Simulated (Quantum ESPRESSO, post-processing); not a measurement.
# KTaO3, cubic perovskite type, strained in the (001) plane, stepped through biaxial strain in the plane, part 6 of 6

Wanted: a table for KTaO3, cubic perovskite type, strained in the (001) plane against biaxial strain in the plane, and what can be fitted to it.

Quantum ESPRESSO 7.5; plane-wave DFT, PBE, JTH PAW pseudopotentials.

So far. Step 6 (Variable-cell relaxation, -3 %):  The last row is no step: it is a fresh SCF in the final cell with a new plane-wave basis, -2 meV from the row before. Step 9 (Relaxing cell and ions, 3 %):  The last row is no step: it is a fresh SCF in the final cell with a new plane-wave basis, +2 meV from the row before.

## 12. Variable-cell relaxation, 4 %

The input, m8.relax.in:

```
&control
  prefix = 'm8.relax'
  outdir = './out'
  pseudo_dir = './pseudo'
  nstep = 40
  forc_conv_thr = 0.001
  calculation = 'vc-relax'
/
&system
  ibrav = 0
  nat = 5
  ntyp = 3
  ecutwfc = 56
  ecutrho = 448
  occupations = 'fixed'
/
&electrons
  conv_thr = 1e-10
  mixing_beta = 0.6
  electron_maxstep = 120
/
&ions
/
&cell
  cell_dofree = 'z'
  press_conv_thr = 0.3
/
ATOMIC_SPECIES
  K   39.0983  K.GGA_PBE-JTH.UPF
  O   15.9990  O.GGA_PBE-JTH.UPF
  Ta  180.9479  Ta.GGA_PBE-JTH.UPF
CELL_PARAMETERS angstrom
  4.18044867448000 0.00000000000000 0.00000000000000
  0.00000000000000 4.18044867448000 0.00000000000000
  0.00000000000000 0.00000000000000 4.01966218700000
ATOMIC_POSITIONS crystal
  K   0.000000000000 0.000000000000 0.000000000000
  O   0.500000000000 0.500000000000 0.000000000000
  Ta  0.500000000000 0.500000000000 0.500000000000
  O   0.500000000000 0.000000000000 0.500000000000
  O   0.000000000000 0.500000000000 0.500000000000
K_POINTS automatic
  6 6 6 0 0 0
```

The run is started by

```console
OMP_NUM_THREADS=1 mpirun -n 4 pw.x -nk 4 -in m8.relax.in > m8.relax.out
```

The log of the run:

```text
[banner, memory and clock lines left out]
Program PWSCF v.7.5 starts
[...]
Message from routine setup:
[...]
number of electrons       =        40.00
     number of Kohn-Sham states=           20
     kinetic-energy cutoff     =      56.0000  Ry
     charge density cutoff     =     448.0000  Ry
[...]
number of k points=    40
[...]
Dense  grid:    75955 G-vectors     FFT dimensions: (  54,  54,  54)
[...]
Starting wfcs are   55 randomized atomic wfcs
[...]
estimated scf accuracy    <       1.93101787 Ry
[...]
estimated scf accuracy    <       3.58713439 Ry
[...]
estimated scf accuracy    <       0.03727253 Ry
[...]
estimated scf accuracy    <       0.02861099 Ry
[...]
estimated scf accuracy    <       0.00433236 Ry
[...]
estimated scf accuracy    <       0.00603854 Ry
[...]
estimated scf accuracy    <       0.00028722 Ry
[...]
estimated scf accuracy    <       0.00040298 Ry
[...]
estimated scf accuracy    <       0.00003142 Ry
[...]
estimated scf accuracy    <       0.00008059 Ry
[...]
estimated scf accuracy    <       0.00000350 Ry
[...]
estimated scf accuracy    <       0.00000003 Ry
[...]
estimated scf accuracy    <          5.3E-09 Ry
[...]
estimated scf accuracy    <       0.00000005 Ry
[...]
estimated scf accuracy    <          6.2E-10 Ry
[...]
highest occupied level (ev):     7.4327
!    total energy              =    -965.67738539 Ry
[...]
estimated scf accuracy    <          9.5E-11 Ry
[...]
one-electron contribution =     -76.77949484 Ry
     hartree contribution      =      61.55063901 Ry
     xc contribution           =     -56.78371550 Ry
     ewald contribution        =    -200.35722845 Ry
[...]
convergence has been achieved in  16 iterations
[...]
Total force =     0.000000     Total SCF correction =     0.000000
[...]
estimated scf accuracy    <       0.00012291 Ry
[...]
estimated scf accuracy    <       0.00011956 Ry
[...]
estimated scf accuracy    <       0.00000367 Ry
[...]
estimated scf accuracy    <       0.00000200 Ry
[...]
estimated scf accuracy    <       0.00000081 Ry
[...]
estimated scf accuracy    <       0.00000064 Ry
[...]
estimated scf accuracy    <       0.00000006 Ry
[...]
estimated scf accuracy    <       0.00000005 Ry
[...]
estimated scf accuracy    <          3.2E-09 Ry
[...]
estimated scf accuracy    <          3.6E-09 Ry
[...]
estimated scf accuracy    <          2.3E-10 Ry
[...]
highest occupied level (ev):     7.5518
!    total energy              =    -965.67838041 Ry
[...]
estimated scf accuracy    <          8.8E-11 Ry
[...]
one-electron contribution =     -75.97743412 Ry
     hartree contribution      =      61.33078695 Ry
     xc contribution           =     -56.81320304 Ry
     ewald contribution        =    -200.90987283 Ry
[...]
convergence has been achieved in  12 iterations
[...]
Total force =     0.000000     Total SCF correction =     0.000000
[...]
estimated scf accuracy    <       0.00004068 Ry
[...]
estimated scf accuracy    <       0.00006493 Ry
[...]
estimated scf accuracy    <       0.00000170 Ry
[...]
estimated scf accuracy    <       0.00000075 Ry
[...]
estimated scf accuracy    <       0.00000019 Ry
[...]
estimated scf accuracy    <       0.00000016 Ry
[...]
estimated scf accuracy    <       0.00000002 Ry
[...]
estimated scf accuracy    <          6.4E-09 Ry
[...]
estimated scf accuracy    <          1.9E-09 Ry
[...]
estimated scf accuracy    <          2.3E-10 Ry
[...]
estimated scf accuracy    <          8.6E-11 Ry
[...]
highest occupied level (ev):     7.6128
!    total energy              =    -965.67849825 Ry
[...]
estimated scf accuracy    <          3.1E-13 Ry
[...]
one-electron contribution =     -75.57250649 Ry
     hartree contribution      =      61.22151066 Ry
     xc contribution           =     -56.82859226 Ry
     ewald contribution        =    -201.18964741 Ry
[...]
convergence has been achieved in  12 iterations
[...]
Total force =     0.000000     Total SCF correction =     0.000000
[...]
estimated scf accuracy    <       0.00000019 Ry
[...]
estimated scf accuracy    <       0.00000027 Ry
[...]
estimated scf accuracy    <          6.6E-09 Ry
[...]
estimated scf accuracy    <          3.7E-09 Ry
[...]
estimated scf accuracy    <          9.0E-10 Ry
[...]
estimated scf accuracy    <          9.9E-10 Ry
[...]
estimated scf accuracy    <          1.0E-10 Ry
[...]
estimated scf accuracy    <          4.7E-11 Ry
[...]
estimated scf accuracy    <          1.1E-11 Ry
[...]
highest occupied level (ev):     7.6085
!    total energy              =    -965.67849890 Ry
[...]
estimated scf accuracy    <          6.3E-13 Ry
[...]
one-electron contribution =     -75.60087176 Ry
     hartree contribution      =      61.22912781 Ry
     xc contribution           =     -56.82750300 Ry
     ewald contribution        =    -201.17003252 Ry
[...]
convergence has been achieved in  10 iterations
[...]
Total force =     0.000000     Total SCF correction =     0.000000
[...]
number of electrons       =        40.00
     number of Kohn-Sham states=           20
     kinetic-energy cutoff     =      56.0000  Ry
     charge density cutoff     =     448.0000  Ry
[...]
number of k points=    40
[...]
Dense  grid:    75035 G-vectors     FFT dimensions: (  54,  54,  54)
[...]
Starting wfcs are   55 randomized atomic wfcs
[...]
estimated scf accuracy    <       1.78709169 Ry
[...]
estimated scf accuracy    <       2.79870501 Ry
[...]
estimated scf accuracy    <       0.03108739 Ry
[...]
estimated scf accuracy    <       0.02292923 Ry
[...]
estimated scf accuracy    <       0.00210509 Ry
[...]
estimated scf accuracy    <       0.00273749 Ry
[...]
estimated scf accuracy    <       0.00006178 Ry
[...]
estimated scf accuracy    <       0.00016887 Ry
[...]
estimated scf accuracy    <       0.00008971 Ry
[...]
estimated scf accuracy    <       0.00001416 Ry
[...]
estimated scf accuracy    <       0.00000861 Ry
[...]
estimated scf accuracy    <       0.00000844 Ry
[...]
estimated scf accuracy    <       0.00000759 Ry
[...]
estimated scf accuracy    <       0.00000194 Ry
[...]
estimated scf accuracy    <       0.00000021 Ry
[...]
estimated scf accuracy    <       0.00000005 Ry
[...]
estimated scf accuracy    <       0.00000011 Ry
[...]
estimated scf accuracy    <       0.00000842 Ry
[...]
estimated scf accuracy    <       0.00000119 Ry
[...]
estimated scf accuracy    <       0.00000133 Ry
[...]
estimated scf accuracy    <       0.00000085 Ry
[...]
estimated scf accuracy    <       0.00000010 Ry
[...]
estimated scf accuracy    <       0.00000010 Ry
[...]
estimated scf accuracy    <       0.00000001 Ry
[...]
estimated scf accuracy    <          6.2E-09 Ry
[...]
estimated scf accuracy    <          9.2E-10 Ry
[...]
estimated scf accuracy    <          2.8E-10 Ry
[...]
estimated scf accuracy    <          4.0E-11 Ry
[...]
estimated scf accuracy    <          2.7E-11 Ry
[...]
highest occupied level (ev):     7.6084
!    total energy              =    -965.67831835 Ry
[...]
estimated scf accuracy    <          9.4E-13 Ry
[...]
one-electron contribution =     -75.60064605 Ry
     hartree contribution      =      61.22902076 Ry
     xc contribution           =     -56.82743909 Ry
     ewald contribution        =    -201.17003252 Ry
[...]
convergence has been achieved in  30 iterations
[...]
Total force =     0.000000     Total SCF correction =     0.000000
[...]
```

Wall time 98 s (4 MPI ranks of Intel Xeon Platinum 8559C (Emerald Rapids), shared host); peak memory 0.71 GiB.

The steps of the relaxation:

| step | energy less that of the first step (eV) | largest force (eV/Å) | volume (Å³) |
| --- | --- | --- | --- |
| 1 | 0.0000 | 0.0000 | 70.25 |
| 2 | -0.0135 | 0.0000 | 69.63 |
| 3 | -0.0151 | 0.0000 | 69.31 |
| 4 | -0.0152 | 0.0000 | 69.34 |
| 5 | -0.0127 | 0.0000 | 69.34 |

| conventional cell, symmetrised | before | after | change |
| --- | --- | --- | --- |
| a (Å) | 4.180 | 4.180 | -0.0 % |
| b (Å) | 4.180 | 4.180 | -0.0 % |
| c (Å) | 4.020 | 3.967 | -1.3 % |
| volume (Å³/atom) | 14.05 | 13.87 | -1.3 % |

 The last row is no step: it is a fresh SCF in the final cell with a new plane-wave basis, +2 meV from the row before.

This step gave:

| Item | Value |
| --- | --- |
| free energy | -13138.7229 eV |
| valence top, on the run's zero | 7.608 eV |

## 13. Self-consistent run, 4 %

The input, m8.scf.in:

```
&control
  prefix = 'm8.scf'
  outdir = './out'
  pseudo_dir = './pseudo'
  calculation = 'scf'
  tprnfor = .true.
/
&system
  ibrav = 0
  nat = 5
  ntyp = 3
  ecutwfc = 45
  ecutrho = 360
  occupations = 'fixed'
  nbnd = 24
/
&electrons
  conv_thr = 1e-09
  mixing_beta = 0.6
  electron_maxstep = 120
/
ATOMIC_SPECIES
  K   39.0983  K.GGA_PBE-JTH.UPF
  O   15.9990  O.GGA_PBE-JTH.UPF
  Ta  180.9479  Ta.GGA_PBE-JTH.UPF
CELL_PARAMETERS angstrom
  4.18044867400000 0.00000000000000 0.00000000000000
  0.00000000000000 4.18044867400000 0.00000000000000
  0.00000000000000 0.00000000000000 3.96746455200000
ATOMIC_POSITIONS crystal
  K   0.000000000000 0.000000000000 0.000000000000
  O   0.500000000000 0.500000000000 0.000000000000
  Ta  0.500000000000 0.500000000000 0.500000000000
  O   0.500000000000 0.000000000000 0.500000000000
  O   0.000000000000 0.500000000000 0.500000000000
K_POINTS automatic
  6 6 6 0 0 0
```

The run is started by

```console
OMP_NUM_THREADS=1 mpirun -n 4 pw.x -nk 4 -in m8.scf.in > m8.scf.out
```

The log of the run:

```text
[banner, memory and clock lines left out]
Program PWSCF v.7.5 starts
[...]
Message from routine setup:
[...]
number of electrons       =        40.00
     number of Kohn-Sham states=           24
     kinetic-energy cutoff     =      45.0000  Ry
     charge density cutoff     =     360.0000  Ry
[...]
number of k points=    40
[...]
Dense  grid:    53857 G-vectors     FFT dimensions: (  48,  48,  45)
[...]
Starting wfcs are   55 randomized atomic wfcs
[...]
estimated scf accuracy    <       1.90063219 Ry
[...]
estimated scf accuracy    <       4.41077139 Ry
[...]
estimated scf accuracy    <       0.11458027 Ry
[...]
estimated scf accuracy    <       0.05198090 Ry
[...]
estimated scf accuracy    <       0.01158633 Ry
[...]
estimated scf accuracy    <       0.00526470 Ry
[...]
estimated scf accuracy    <       0.00112463 Ry
[...]
estimated scf accuracy    <       0.00023192 Ry
[...]
estimated scf accuracy    <       0.00000481 Ry
[...]
estimated scf accuracy    <       0.00000298 Ry
[...]
estimated scf accuracy    <       0.00000311 Ry
[...]
estimated scf accuracy    <       0.00001848 Ry
[...]
estimated scf accuracy    <       0.00002252 Ry
[...]
estimated scf accuracy    <       0.00002199 Ry
[...]
estimated scf accuracy    <       0.00001895 Ry
[...]
estimated scf accuracy    <       0.00000260 Ry
[...]
estimated scf accuracy    <       0.00000853 Ry
[...]
estimated scf accuracy    <       0.00000100 Ry
[...]
estimated scf accuracy    <          4.1E-09 Ry
[...]
estimated scf accuracy    <          1.6E-09 Ry
[...]
highest occupied, lowest unoccupied level (ev):     7.6096    9.4896
!    total energy              =    -965.67443441 Ry
[...]
estimated scf accuracy    <          7.4E-10 Ry
[...]
one-electron contribution =     -75.59590101 Ry
     hartree contribution      =      61.22717548 Ry
     xc contribution           =     -56.82586468 Ry
     ewald contribution        =    -201.17003254 Ry
[...]
convergence has been achieved in  21 iterations
[...]
Total force =     0.000000     Total SCF correction =     0.000000
[...]
```

Elapsed: 19 s, on 4 MPI ranks; peak memory 0.44 GiB; 76 s of CPU time.

This step gave:

| Quantity | Value |
| --- | --- |
| free energy | -13138.6700 eV |
| valence top, on the run's zero | 7.610 eV |
| conduction bottom, on the run's zero | 9.490 eV |
| gap by band count | 1.880 eV |

## 14. Complex bands with pwcond.x, 4 %

The input, m8.cbs.in:

```
&inputcond
  outdir = './out'
  prefixl = 'm8.scf'
  band_file = 'm8.cbs'
  ikind = 0
  ewind = 4.0
  epsproj = 1e-05
  nz1 = 7
  energy0 = 4.5
  denergy = -0.1
/
3
  0.00000000 0.00000000 1.00000000
  0.50000000 0.00000000 1.00000000
  0.50000000 0.50000000 1.00000000
56
```

The run is started by

```console
OMP_NUM_THREADS=1 mpirun -n 4 pwcond.x -in m8.cbs.in > m8.cbs.out
```

The log of the run:

```text
[banner, memory and clock lines left out]
Program PWCOND v.7.5 starts
[citation notice left out]

[...]
./out/m8.scf.save/
     file K.GGA_PBE-JTH.UPF: wavefunction(s)  3S 4S 3P 4P 0D renormalized
     file O.GGA_PBE-JTH.UPF: wavefunction(s)  0S 2P 0P renormalized
     file Ta.GGA_PBE-JTH.UPF: wavefunction(s)  5S 6S 5P 6P 5D 0D renormalized

     IMPORTANT: XC functional enforced from input :
     Exchange-correlation= PBE
                           (   1   4   3   4   0   0   0)
     Any further DFT definition will be discarded
[...]
Right moving states:
   k1(2pi/a)   k2(2pi/a)   E-Ef (eV)
   0.1798786  -0.0000000  -0.9000000
   0.1798786  -0.0000000  -0.9000000
 Left moving states:
   k1(2pi/a)   k2(2pi/a)   E-Ef (eV)
  -0.1798786  -0.0000000  -0.9000000
  -0.1798786  -0.0000000  -0.9000000

---  E-Ef =   -1.0000000  k =    0.5000000   0.5000000
---  ie =         56  ik =          3
 Nchannels of the left tip =            2
 Right moving states:
   k1(2pi/a)   k2(2pi/a)   E-Ef (eV)
   0.1604841  -0.0000000  -1.0000000
   0.1604841  -0.0000000  -1.0000000
 Left moving states:
   k1(2pi/a)   k2(2pi/a)   E-Ef (eV)
  -0.1604841  -0.0000000  -1.0000000
  -0.1604841  -0.0000000  -1.0000000

[...]
```

Run time: 2.3 min. Hardware: 4 MPI ranks; peak memory 0.34 GiB; 9.3 min of CPU time.

K across = (0, 0) in the cell's reciprocal vectors; values within 0.0025 1/Å of each other count once, columns are sorted by size at each energy, a dash where no further value was kept. Table of Im kz of the slowest decaying states by energy, zero at the highest filled level of the SCF mesh:

| energy (eV) | decay 1 (Å⁻¹) | decay 2 (Å⁻¹) | decay 3 (Å⁻¹) |
| --- | --- | --- | --- |
| -1.0000 | 0.113 | 0.382 | 0.601 |
| -0.8000 | 0.079 | 0.185 | 0.417 |
| -0.5000 | 0.109 | 0.196 | 0.34 |
| -0.3000 | 0.158 | 0.223 | 0.417 |
| 0.0000 | 0.2 | 0.241 | 0.492 |
| 0.2000 | 0.219 | 0.246 | 0.527 |
| 0.5000 | 0.241 | 0.244 | 0.544 |
| 0.7000 | 0.237 | 0.252 | 0.553 |
| 1.0000 | 0.22 | 0.265 | 0.562 |
| 1.2000 | 0.203 | 0.272 | 0.566 |
| 1.5000 | 0.165 | 0.28 | 0.569 |
| 1.7000 | 0.126 | 0.284 | 0.484 |
| 2.0000 | 0.289 | 0.566 | 0.652 |
| 2.2000 | 0.29 | 0.427 | 0.562 |
| 2.5000 | 0.292 | 0.553 | 0.616 |
| 2.7000 | 0.292 | 0.546 | 0.658 |
| 3.0000 | 0.29 | 0.532 | 0.656 |
| 3.2000 | 0.288 | 0.521 | 0.653 |
| 3.5000 | 0.284 | 0.5 | 0.647 |
| 3.7000 | 0.28 | 0.484 | 0.642 |
| 4.0000 | 0.272 | 0.456 | 0.632 |
| 4.2000 | 0.265 | 0.434 | 0.623 |
| 4.5000 | 0.253 | 0.394 | 0.607 |

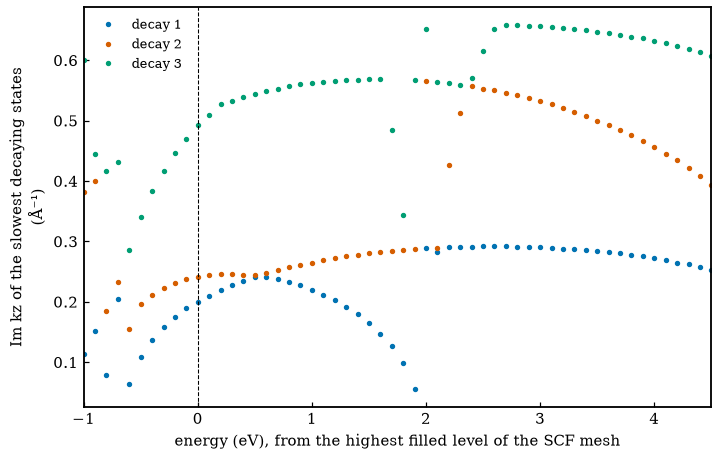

Im kz of the slowest decaying states, plotted against energy.

## 15. The series side by side

The series in one table, energies over the lowest:

| biaxial strain in the plane | energy (eV) | gap on the mesh (eV) | peak of the slowest decay at Γ (1/Å) | energy of that peak over the valence top (eV) | peak of the slowest decay at (1/2, 0) (1/Å) | peak of the slowest decay at (1/2, 1/2) (1/Å) |
| --- | --- | --- | --- | --- | --- | --- |
| -4 % | 0.3609 | 2.203 | 0.243 | 0.9 | 0.268 | - |
| -3 % | 0.1983 | 2.189 | 0.243 | 0.9 | 0.266 | - |
| -2 % | 0.0872 | 2.172 | 0.242 | 0.8 | 0.265 | - |
| -1 % | 0.0227 | 2.152 | 0.244 | 0.8 | 0.264 | - |
| 0 % | 0.0000 | 2.129 | 0.243 | 0.8 | 0.262 | - |
| 1 % | 0.0151 | 2.067 | 0.243 | 0.7 | 0.261 | - |
| 2 % | 0.0639 | 2.005 | 0.242 | 0.7 | 0.26 | - |
| 3 % | 0.1433 | 1.942 | 0.243 | 0.6 | 0.258 | 0.317 |
| 4 % | 0.2501 | 1.88 | 0.241 | 0.5 | 0.257 | 0.317 |

## 16. Worked from the printed numbers

Within ±2 % E = 188.9 eV × ε². With E = V M ε² for equal strain along both axes, M = 188.9/64.95 Å³ × 160.2 = 466 GPa.

## 17. What came out

| Property | Result |
| --- | --- |
| gap on the mesh, at -4 % and at 4 % | 2.20, 1.88 eV |
| peak of the slowest decay at Γ, at -4 % and at 4 % | 0.24, 0.24 1/Å |
| energy of that peak over the valence top, at -4 % and at 4 % | 0.90, 0.50 eV |
| peak of the slowest decay at (1/2, 0), at -4 % and at 4 % | 0.27, 0.26 1/Å |
| biaxial modulus, with c free | 466 GPa |

What this shows: The series holds 9 members (PBE, JTH PAW). From -4 % to 4 % the gap on the mesh falls from 2.20 to 1.88 eV. From -4 % to 4 % the peak of the slowest decay at Γ stays within 0.003 1/Å. From -4 % to 4 % the energy of that peak over the valence top falls from 0.90 to 0.50 eV. From -4 % to 4 % the peak of the slowest decay at (1/2, 0) falls from 0.27 to 0.26 1/Å. Atoms keep their symmetric sites, so polar or tilted distortions are left out; semilocal gaps and decay constants are too small; no spin-orbit coupling; three points across.

[Logs are printed without paths, hosts, clocks, repeated set-up lines and the standing remarks that a program may print on its own settings, such as how far it seeks lower states.]

[Hosts, paths, dates, database ids (printed as entryN), source tags and the programs' standing remarks are cut or masked in the printed files.]

[Maps of the electrostatic potential energy from the unnamed code leave out the sawtooth potential of an applied field or a dipole correction, so their vacuum need not be flat; planar profiles and work functions include it.]
